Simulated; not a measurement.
## C$_{5}$H$_{11}$Cl (charge +1): single-point calculation

System: C$_{5}$H$_{11}$Cl (2-chloro-3-methylbutane), charge +1, multiplicity 2.
Method: PBE/6-31G*, UKS.

The geometry is that of the parent species in another charge or spin state. The geometry comes from this level: PBE0-D4/def2-TZVP.

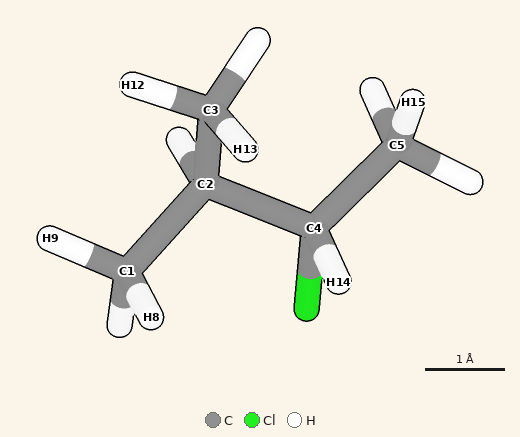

Fig. 1: The structure as given in the input (stick view, seen at a tilt; atoms are numbered from 1 in the order of the input).

## The input
```yaml
crystal:
  periodic: [false, false, false]
  atoms:
    - {symbol: C, position_ang: [0.462380, 1.729000, -0.715860]}
    - {symbol: C, position_ang: [-0.118150, 0.340340, -0.495540]}
    - {symbol: C, position_ang: [0.783310, -0.709390, -1.138430]}
    - {symbol: C, position_ang: [-0.322210, 0.036850, 0.986050]}
    - {symbol: C, position_ang: [-0.842630, -1.350590, 1.285390]}
    - {symbol: Cl, position_ang: [-1.476870, 1.227720, 1.701880]}
    - {symbol: H, position_ang: [-0.172600, 2.504700, -0.288090]}
    - {symbol: H, position_ang: [1.452720, 1.809390, -0.255920]}
    - {symbol: H, position_ang: [0.576150, 1.929950, -1.783400]}
    - {symbol: H, position_ang: [-1.105110, 0.291000, -0.971890]}
    - {symbol: H, position_ang: [0.335280, -1.703760, -1.136990]}
    - {symbol: H, position_ang: [0.986550, -0.439870, -2.177030]}
    - {symbol: H, position_ang: [1.746400, -0.768940, -0.621020]}
    - {symbol: H, position_ang: [0.614680, 0.212030, 1.522200]}
    - {symbol: H, position_ang: [-0.104800, -2.104260, 1.002840]}
    - {symbol: H, position_ang: [-1.766740, -1.543760, 0.735640]}
    - {symbol: H, position_ang: [-1.048380, -1.460420, 2.350160]}
basis:
  gaussian: {orbitals: 6-31G_st_-spherical.json}
total_charge: 1
magnetization: {spin_polarized: true, initial_magnetization: 1}
hamiltonian: {xc: {name: PBE}}
accuracy: high
output: {orbitals: {seedname: orbitals}}
```

Launch command:
```bash
dft run run.yaml --threads 1 --pin off --max-ram 3480MiB --events-out events.jsonl --progress --plain --runs-dir runs
```

## The program's output
```
Functional definition: PBE
  name "PBE"
  parameter kappa = 0.804
  parameter beta = 0.06672455060314922
  exchange = pbe_x(kappa = kappa, mu = beta*pi^2/3)
  correlation = pbe_c(beta = beta)
2834 factors; integrals over basis functions are off by at most 4.4e-9 eV
mean field evaluation 1: about -17839.3846 eV, gradient 6.9e1 eV
mean field evaluation 2: about -17765.8605 eV, gradient 1.3e2 eV
mean field evaluation 4: about -17859.2646 eV, gradient 2.6e1 eV
mean field evaluation 8: about -17864.2442 eV, gradient 3.5e0 eV
mean field evaluation 16: about -17864.3185 eV, gradient 1.7e-1 eV
mean field evaluation 32: about -17864.3187 eV, gradient 2.5e-6 eV
mean field evaluation 64: about -17863.7963 eV, gradient 2.9e0 eV
mean field evaluation 96: about -17864.2708 eV, gradient 1.5e-1 eV
mean field -17864.31873230 eV, -656.5016045421 hartree, gradient 2.4e-8 eV, S^2 0.750804; 10 other end points of the search recorded, 0 dependent functions left out
reference -17864.31873509 eV, -656.5016046446 hartree; 29, 28 occupied and 81, 82 virtual orbitals, 2834 factors
Total energy: -17864.31873509 eV, -656.5016046446 hartree
```

## Results in brief

```json
{"quantity": "outcome", "value": "converged"}
{"quantity": "total energy", "value": "−656.501605 hartree"}
{"quantity": "basis functions", "value": "110"}
{"quantity": "⟨S²⟩", "value": "0.751"}
{"quantity": "SCF solution under orbital rotations", "value": "stable"}
{"quantity": "HOMO (either spin)", "value": "−12.81 eV"}
{"quantity": "LUMO (either spin)", "value": "−12.78 eV"}
{"quantity": "hardware", "value": "1 thread of Arm Neoverse V2, 24 GiB of memory available, shared host"}
{"quantity": "wall time", "value": "77 s"}
{"quantity": "peak memory", "value": "0.51 GiB"}
```
